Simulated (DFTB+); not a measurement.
# C4H4 (SMILES C1=CC=C1): DFTB2

What is the electronic atomisation energy of C4H4 at DFTB2? 

The calculation is run with DFTB+ 25.1.

5 further runs of the same task are left out: 5 set aside as unsound or not needed.

## 1. The system as given

C4H4 has 8 atoms, charge 0, and is taken as a singlet. As SMILES, `C1=CC=C1`. Geometry: optimised at DFTB2.

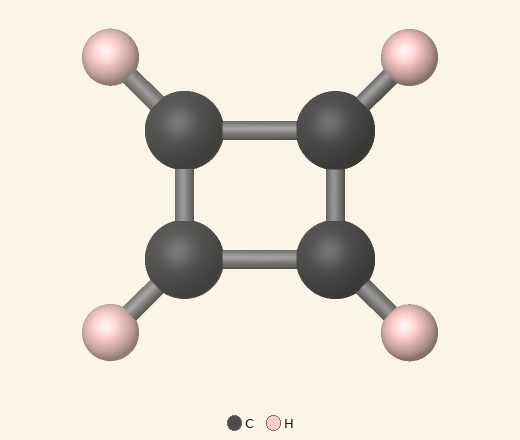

Viewed from a chosen angle; carbon dark grey, hydrogen pink.

## 2. The harmonic vibrations at DFTB2

File mol.gen:

```
8 C
C H
   1  1     -0.886763      0.483448     -0.271598
   2  1      0.273354      0.985575      0.218440
   3  1      0.886740     -0.483462      0.271627
   4  1     -0.273374     -0.985611     -0.218406
   5  2     -1.847028      0.917502     -0.576341
   6  2      0.632716      1.990772      0.471050
   7  2      1.847073     -0.917424      0.576290
   8  2     -0.632743     -1.990799     -0.471062
```

File dftb_in.hsd:

```
Geometry = GenFormat {
  <<< "mol.gen"
}

Driver = SecondDerivatives {
  Delta = 0.001
}

Hamiltonian = DFTB {
  SCC = Yes
  SlaterKosterFiles = Type2FileNames {
    Prefix = "slakos/"
    Separator = ""
    Suffix = ".spl"
    LowerCaseTypeName = Yes
  }
  MaxAngularMomentum {
    C = "p"
    H = "s"
  }
  SCCTolerance = 1e-09
  Filling = Fermi {
    Temperature [K] = 300
  }
}

Options {
  WriteResultsTag = Yes
}

ParserOptions {
  ParserVersion = 14
}
```

Run with:

```console
$ dftb+ > dftb.out && modes > modes.log
```

The log of the run:

```text
|  DFTB+ development version (commit: a23bfb2)

Reading input file 'dftb_in.hsd'
Parser version: 14

--------------------------------------------------------------------------------
Reading SK-files:
./slakos/cc.spl
./slakos/ch.spl
./slakos/hh.spl
Done.

Processed input in HSD format written to 'dftb_pin.hsd'

Starting initialization...
--------------------------------------------------------------------------------
OpenMP threads:              1
Chosen random seed:          592085773
Current stacksize:           unlimited
Mode:                        2nd derivatives calculation
Mode:                        Calculated for atoms:
           1           2           3           4           5           6           7           8
Self consistent charges:     Yes
SCC-tolerance:                 0.100000E-08
Max. scc iterations:                    100
Shell resolved Hubbard:      No
Spin polarisation:           No
Nr. of up electrons:            10.000000
Nr. of down electrons:          10.000000
Periodic boundaries:         No
Electronic solver:           Relatively robust
Mixer:                       Broyden mixer
Mixing parameter:                  0.200000
Nr. of chrg. vec. in memory:            100
Max. SCC-cycles:                        100
Electronic temperature:              0.950045E-03 H      0.258520E-01 eV
Initial charges:             Set automatically (system chrg:   0.000E+00)
Included shells:             C:  s, p
                             H:  s
Extra options:
                             Mulliken analysis
Force type                   original

--------------------------------------------------------------------------------

***  Geometry step: 0

 iSCC Total electronic   Diff electronic      SCC error
    1   -0.84169994E+01    0.00000000E+00    0.14813401E+00
    2   -0.84195751E+01   -0.84169994E+01    0.10103020E+00
    3   -0.84218210E+01   -0.25757639E-02    0.25518618E-03
[... 6 lines of this table left out ...]
   10   -0.84218210E+01   -0.35527137E-14    0.37327352E-09

Total Energy:                       -8.2085393983 H         -223.3657 eV
Extrapolated to 0K:                 -8.2085393983 H         -223.3657 eV
Total Mermin free energy:           -8.2085393983 H         -223.3657 eV
Force related energy:               -8.2085393983 H         -223.3657 eV

--------------------------------------------------------------------------------

***  Geometry step: 1

 iSCC Total electronic   Diff electronic      SCC error
    1   -0.84221654E+01    0.00000000E+00    0.87608773E-03
    2   -0.84221654E+01   -0.34440057E-03    0.57055317E-03
    3   -0.84221654E+01   -0.71353359E-08    0.70715840E-04
[... 5 lines of this table left out ...]
    9   -0.84221654E+01   -0.88817842E-14    0.37454140E-09

Total Energy:                       -8.2085393960 H         -223.3657 eV
Extrapolated to 0K:                 -8.2085393960 H         -223.3657 eV
Total Mermin free energy:           -8.2085393960 H         -223.3657 eV
Force related energy:               -8.2085393960 H         -223.3657 eV

--------------------------------------------------------------------------------

***  Geometry step: 2

 iSCC Total electronic   Diff electronic      SCC error
    1   -0.84219144E+01    0.00000000E+00    0.37609625E-03
    2   -0.84219144E+01    0.25100336E-03    0.21649296E-03
    3   -0.84219144E+01   -0.41928985E-08    0.50120553E-04
[... 5 lines of this table left out ...]
    9   -0.84219144E+01   -0.53290705E-14    0.51061044E-10

Total Energy:                       -8.2085396509 H         -223.3657 eV
Extrapolated to 0K:                 -8.2085396509 H         -223.3657 eV
Total Mermin free energy:           -8.2085396509 H         -223.3657 eV
Force related energy:               -8.2085396509 H         -223.3657 eV

--------------------------------------------------------------------------------

***  Geometry step: 3

 iSCC Total electronic   Diff electronic      SCC error
    1   -0.84220717E+01    0.00000000E+00    0.61140552E-03
    2   -0.84220717E+01   -0.15731834E-03    0.34813795E-03
    3   -0.84220717E+01   -0.14251166E-07    0.62823300E-04
[... 5 lines of this table left out ...]
    9   -0.84220717E+01    0.00000000E+00    0.34924175E-10

Total Energy:                       -8.2085396504 H         -223.3657 eV
Extrapolated to 0K:                 -8.2085396504 H         -223.3657 eV
Total Mermin free energy:           -8.2085396504 H         -223.3657 eV
Force related energy:               -8.2085396504 H         -223.3657 eV

--------------------------------------------------------------------------------

***  Geometry step: 4

 iSCC Total electronic   Diff electronic      SCC error
    1   -0.84219198E+01    0.00000000E+00    0.29645095E-03
    2   -0.84219198E+01    0.15189941E-03    0.16905412E-03
    3   -0.84219198E+01   -0.42259138E-08    0.27039429E-04
[... 4 lines of this table left out ...]
    8   -0.84219198E+01    0.17763568E-14    0.73463002E-09

Total Energy:                       -8.2085397468 H         -223.3657 eV
Extrapolated to 0K:                 -8.2085397468 H         -223.3657 eV
Total Mermin free energy:           -8.2085397468 H         -223.3657 eV
Force related energy:               -8.2085397468 H         -223.3657 eV

--------------------------------------------------------------------------------

***  Geometry step: 5

[... 7 lines left out ...]
Total Energy:                       -8.2085397520 H         -223.3657 eV
[... 8 lines left out ...]
 iSCC Total electronic   Diff electronic      SCC error
[... 9 lines left out ...]
Force related energy:               -8.2085395212 H         -223.3657 eV
[... 14 lines left out ...]
Total Mermin free energy:           -8.2085395251 H         -223.3657 eV
[... 13 lines left out ...]
Total Energy:                       -8.2085395201 H         -223.3657 eV
[... 8 lines left out ...]
 iSCC Total electronic   Diff electronic      SCC error
[... 9 lines left out ...]
Force related energy:               -8.2085395201 H         -223.3657 eV
[... 14 lines left out ...]
Total Mermin free energy:           -8.2085397560 H         -223.3657 eV
[... 13 lines left out ...]
Total Energy:                       -8.2085397520 H         -223.3657 eV
[... 8 lines left out ...]
 iSCC Total electronic   Diff electronic      SCC error
[... 9 lines left out ...]
Force related energy:               -8.2085393948 H         -223.3657 eV
[... 14 lines left out ...]
Total Mermin free energy:           -8.2085393995 H         -223.3657 eV
[... 13 lines left out ...]
Total Energy:                       -8.2085396493 H         -223.3657 eV
[... 8 lines left out ...]
 iSCC Total electronic   Diff electronic      SCC error
[... 9 lines left out ...]
Force related energy:               -8.2085396521 H         -223.3657 eV
[... 14 lines left out ...]
Total Mermin free energy:           -8.2085397528 H         -223.3657 eV
[... 13 lines left out ...]
Total Energy:                       -8.2085397460 H         -223.3657 eV
[... 8 lines left out ...]
 iSCC Total electronic   Diff electronic      SCC error
[... 9 lines left out ...]
Force related energy:               -8.2085395258 H         -223.3657 eV
[... 14 lines left out ...]
Total Mermin free energy:           -8.2085395205 H         -223.3657 eV
[... 13 lines left out ...]
Total Energy:                       -8.2085395181 H         -223.3657 eV
[... 8 lines left out ...]
 iSCC Total electronic   Diff electronic      SCC error
[... 9 lines left out ...]
Force related energy:               -8.2085395220 H         -223.3657 eV
[... 14 lines left out ...]
Total Mermin free energy:           -8.2085397535 H         -223.3657 eV
[... 13 lines left out ...]
Total Energy:                       -8.2085397545 H         -223.3657 eV
[... 8 lines left out ...]
 iSCC Total electronic   Diff electronic      SCC error
[... 9 lines left out ...]
Force related energy:               -8.2085397218 H         -223.3657 eV
[... 14 lines left out ...]
Total Mermin free energy:           -8.2085397146 H         -223.3657 eV
[... 13 lines left out ...]
Total Energy:                       -8.2085398169 H         -223.3657 eV
[... 8 lines left out ...]
 iSCC Total electronic   Diff electronic      SCC error
[... 9 lines left out ...]
Force related energy:               -8.2085397973 H         -223.3657 eV
[... 14 lines left out ...]
Total Mermin free energy:           -8.2085398310 H         -223.3657 eV
[... 13 lines left out ...]
Total Energy:                       -8.2085398251 H         -223.3657 eV
[... 8 lines left out ...]
 iSCC Total electronic   Diff electronic      SCC error
[... 9 lines left out ...]
Force related energy:               -8.2085398066 H         -223.3657 eV
[... 14 lines left out ...]
Total Mermin free energy:           -8.2085398220 H         -223.3657 eV
[... 13 lines left out ...]
Total Energy:                       -8.2085397090 H         -223.3657 eV
[... 8 lines left out ...]
 iSCC Total electronic   Diff electronic      SCC error
[... 9 lines left out ...]
Force related energy:               -8.2085397059 H         -223.3657 eV
[... 5 lines left out ...]
 iSCC Total electronic   Diff electronic      SCC error
[... 8 lines left out ...]
Total Mermin free energy:           -8.2085398279 H         -223.3657 eV
[... 6 lines left out ...]
 iSCC Total electronic   Diff electronic      SCC error
[... 6 lines left out ...]
Total Energy:                       -8.2085398352 H         -223.3657 eV
[... 8 lines left out ...]
 iSCC Total electronic   Diff electronic      SCC error
[... 9 lines left out ...]
Force related energy:               -8.2085397179 H         -223.3657 eV
[... 5 lines left out ...]
 iSCC Total electronic   Diff electronic      SCC error
[... 8 lines left out ...]
Total Mermin free energy:           -8.2085397185 H         -223.3657 eV
[... 6 lines left out ...]
 iSCC Total electronic   Diff electronic      SCC error
[... 6 lines left out ...]
Total Energy:                       -8.2085398024 H         -223.3657 eV
Extrapolated to 0K:                 -8.2085398024 H         -223.3657 eV
Total Mermin free energy:           -8.2085398024 H         -223.3657 eV
Force related energy:               -8.2085398024 H         -223.3657 eV

--------------------------------------------------------------------------------

***  Geometry step: 39

 iSCC Total electronic   Diff electronic      SCC error
    1   -0.84220297E+01    0.00000000E+00    0.17723068E-03
    2   -0.84220297E+01   -0.73096754E-04    0.95952776E-04
    3   -0.84220297E+01   -0.14587691E-08    0.24359086E-04
[... 5 lines of this table left out ...]
    9   -0.84220297E+01    0.00000000E+00    0.10295309E-09

Total Energy:                       -8.2085398118 H         -223.3657 eV
Extrapolated to 0K:                 -8.2085398118 H         -223.3657 eV
Total Mermin free energy:           -8.2085398118 H         -223.3657 eV
Force related energy:               -8.2085398118 H         -223.3657 eV

--------------------------------------------------------------------------------

***  Geometry step: 40

 iSCC Total electronic   Diff electronic      SCC error
    1   -0.84220188E+01    0.00000000E+00    0.99520604E-04
    2   -0.84220188E+01    0.10893297E-04    0.53654198E-04
    3   -0.84220188E+01   -0.45787552E-09    0.81315390E-05
[... 5 lines of this table left out ...]
    9   -0.84220188E+01   -0.17763568E-14    0.13004153E-10

Total Energy:                       -8.2085398244 H         -223.3657 eV
Extrapolated to 0K:                 -8.2085398244 H         -223.3657 eV
Total Mermin free energy:           -8.2085398244 H         -223.3657 eV
Force related energy:               -8.2085398244 H         -223.3657 eV

--------------------------------------------------------------------------------

***  Geometry step: 41

 iSCC Total electronic   Diff electronic      SCC error
    1   -0.84219675E+01    0.00000000E+00    0.59570375E-04
    2   -0.84219675E+01    0.51305376E-04    0.42886922E-04
    3   -0.84219675E+01   -0.13773871E-09    0.20310962E-04
[... 5 lines of this table left out ...]
    9   -0.84219675E+01    0.00000000E+00    0.66923023E-10

Total Energy:                       -8.2085398317 H         -223.3657 eV
Extrapolated to 0K:                 -8.2085398317 H         -223.3657 eV
Total Mermin free energy:           -8.2085398317 H         -223.3657 eV
Force related energy:               -8.2085398317 H         -223.3657 eV

--------------------------------------------------------------------------------

***  Geometry step: 42

 iSCC Total electronic   Diff electronic      SCC error
    1   -0.84219629E+01    0.00000000E+00    0.67688530E-04
    2   -0.84219629E+01    0.46133778E-05    0.34540981E-04
    3   -0.84219629E+01   -0.36442138E-09    0.21730898E-04
[... 5 lines of this table left out ...]
    9   -0.84219629E+01   -0.17763568E-14    0.10472845E-10

Total Energy:                       -8.2085398192 H         -223.3657 eV
Extrapolated to 0K:                 -8.2085398192 H         -223.3657 eV
Total Mermin free energy:           -8.2085398192 H         -223.3657 eV
Force related energy:               -8.2085398192 H         -223.3657 eV

--------------------------------------------------------------------------------

***  Geometry step: 43

 iSCC Total electronic   Diff electronic      SCC error
    1   -0.84220234E+01    0.00000000E+00    0.12667407E-03
    2   -0.84220234E+01   -0.60514673E-04    0.69715849E-04
    3   -0.84220234E+01   -0.10382397E-08    0.35517544E-04
[... 5 lines of this table left out ...]
    9   -0.84220234E+01    0.00000000E+00    0.69976136E-10

Total Energy:                       -8.2085398094 H         -223.3657 eV
Extrapolated to 0K:                 -8.2085398094 H         -223.3657 eV
Total Mermin free energy:           -8.2085398094 H         -223.3657 eV
Force related energy:               -8.2085398094 H         -223.3657 eV

--------------------------------------------------------------------------------

***  Geometry step: 44

 iSCC Total electronic   Diff electronic      SCC error
    1   -0.84219085E+01    0.00000000E+00    0.13593204E-03
    2   -0.84219085E+01    0.11486377E-03    0.97758580E-04
    3   -0.84219085E+01   -0.48255266E-09    0.38127367E-04
[... 5 lines of this table left out ...]
    9   -0.84219085E+01    0.17763568E-14    0.14942592E-09

Total Energy:                       -8.2085397039 H         -223.3657 eV
Extrapolated to 0K:                 -8.2085397039 H         -223.3657 eV
Total Mermin free energy:           -8.2085397039 H         -223.3657 eV
Force related energy:               -8.2085397039 H         -223.3657 eV

--------------------------------------------------------------------------------

***  Geometry step: 45

 iSCC Total electronic   Diff electronic      SCC error
    1   -0.84220778E+01    0.00000000E+00    0.20682144E-03
    2   -0.84220778E+01   -0.16930158E-03    0.14853173E-03
    3   -0.84220778E+01   -0.13653949E-08    0.52432332E-04
[... 5 lines of this table left out ...]
    9   -0.84220778E+01    0.00000000E+00    0.22979518E-09

Total Energy:                       -8.2085397110 H         -223.3657 eV
Extrapolated to 0K:                 -8.2085397110 H         -223.3657 eV
Total Mermin free energy:           -8.2085397110 H         -223.3657 eV
Force related energy:               -8.2085397110 H         -223.3657 eV

--------------------------------------------------------------------------------

***  Geometry step: 46

 iSCC Total electronic   Diff electronic      SCC error
    1   -0.84219719E+01    0.00000000E+00    0.12776552E-03
    2   -0.84219719E+01    0.10596827E-03    0.91801212E-04
    3   -0.84219719E+01   -0.41387871E-09    0.31990916E-04
[... 5 lines of this table left out ...]
    9   -0.84219719E+01    0.00000000E+00    0.14220691E-09

Total Energy:                       -8.2085398337 H         -223.3657 eV
Extrapolated to 0K:                 -8.2085398337 H         -223.3657 eV
Total Mermin free energy:           -8.2085398337 H         -223.3657 eV
Force related energy:               -8.2085398337 H         -223.3657 eV

--------------------------------------------------------------------------------

***  Geometry step: 47

 iSCC Total electronic   Diff electronic      SCC error
    1   -0.84220144E+01    0.00000000E+00    0.48610580E-04
    2   -0.84220144E+01   -0.42548539E-04    0.36120890E-04
    3   -0.84220144E+01   -0.14111734E-09    0.18967840E-04
[... 5 lines of this table left out ...]
    9   -0.84220144E+01   -0.17763568E-14    0.54235283E-10

Total Energy:                       -8.2085398294 H         -223.3657 eV
Extrapolated to 0K:                 -8.2085398294 H         -223.3657 eV
Total Mermin free energy:           -8.2085398294 H         -223.3657 eV
Force related energy:               -8.2085398294 H         -223.3657 eV

Second derivatives completed
Hessian matrix written to hessian.out
Born charges matrix written to born.out

--------------------------------------------------------------------------------
--------------------------------------------------------------------------------
SCC                                    +       0.34 ( 92.1%)       0.77 ( 96.6%)
Post-SCC processing                    +       0.02 (  5.7%)       0.02 (  3.0%)
--------------------------------------------------------------------------------
Missing                                +       0.01 (  2.3%)       0.00 (  0.4%)
Total                                  =       0.37 (100.0%)       0.80 (100.0%)
--------------------------------------------------------------------------------
```

It wrote modes.log:

```text
|  DFTB+ (MODES 0.03)

Interpreting input file 'modes_in.hsd'
--------------------------------------------------------------------------------
--------------------------------------------------------------------------------

Starting main program

 Vibrational modes
      freq.
Mode  cm-1
    1   -0.00
    2   -0.00
    3   -0.00
    4   -0.00
    5    0.00
    6    0.00
    7  519.39
    8  557.23
    9  587.04
   10  615.47
   11  736.14
   12  746.05
   13  900.20
   14  982.24
   15 1024.17
   16 1115.39
   17 1133.77
   18 1168.41
   19 1729.98
   20 1770.53
   21 3044.51
   22 3046.56
   23 3077.91
   24 3093.84
```

It took 0.85 s on 1 thread of Intel Xeon Platinum 8488C (Sapphire Rapids), shared host.

[end of part 1 of 2]
